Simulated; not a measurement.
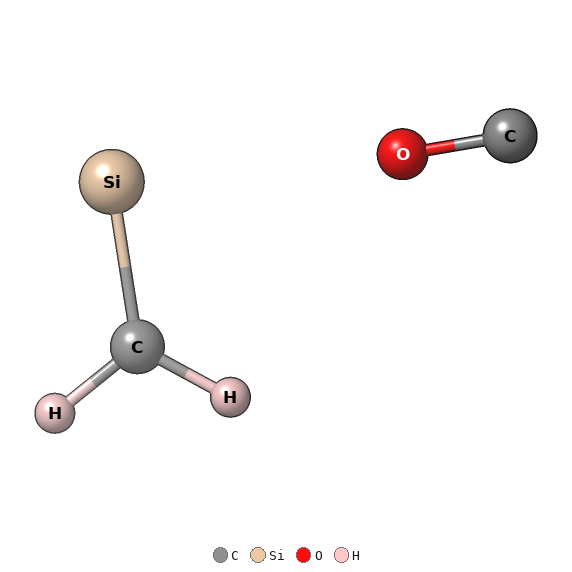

All atoms lie in one plane, which faces the viewer. The geometry was computed by an optimisation with PBE0-D4/def2-TZVP. No frequency run is at hand to confirm it as a minimum.

Which symmetry elements does this geometry have?

Answer. It has 1 mirror plane, so the point group is Cs. The group has 2 operations. The geometry is achiral, and symmetry allows a dipole moment.

The PBE0-D4/def2-TZVP run behind this (6 atoms in its input) took 27 s of wall time on 2 threads of Intel Xeon 6975P-C. The host was shared, so the time is rough. The program was a development build.
